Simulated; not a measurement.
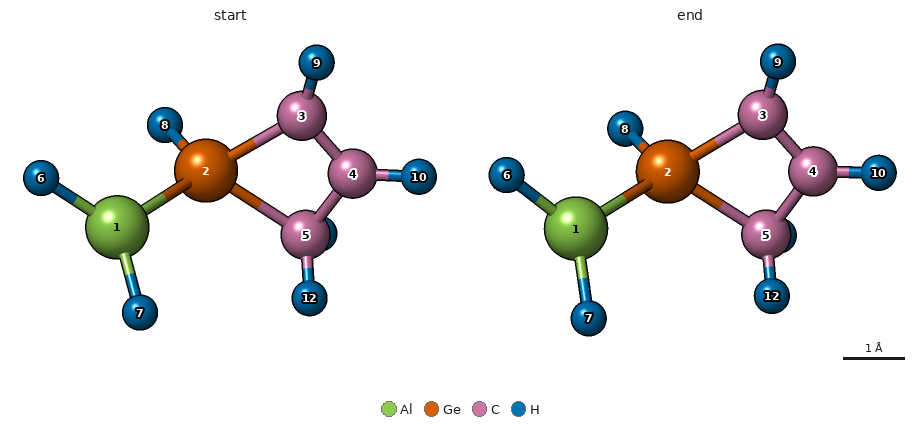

The structure of C3H7AlGe before (left) and after (right) a relaxation, at one scale.

Style: ball-and-stick. Shown at a tilt.

The start comes from PBE-D4/def2-SVP.

Level of theory: RKS PBE0-D4/def2-TZVP. Set-up: force threshold 0.005 eV/Å; at most 150 steps.

### What changed between the two?

The energy falls by 4.61 kJ/mol in 21 accepted moves (23 points after the start). The largest force component goes from 0.54 to 0.0044 eV/Å. The line search rejected the trial steps at points 7, 9 of the run, counted from 0. The forces were under the threshold at step 13 (counted from 0), but the run went on from there. An H atom moves most after the best rigid fit: 0.26 Å. Largest moves by element: H 0.26 Å, Ge 0.06 Å, C 0.04 Å, Al 0.03 Å. Among the contacts that change: C–Ge 2.028 → 2.006 Å, C–Ge 1.983 → 1.962 Å, C–C 1.358 → 1.339 Å, C–H 1.111 → 1.093 Å. Bond angles that change, for instance: Al–Ge–C 111.9° → 115.3°, Al–Ge–H 117.7° → 115.1°. Cost: 60 s on 4 threads of Intel Xeon 6975P-C, on a shared host.
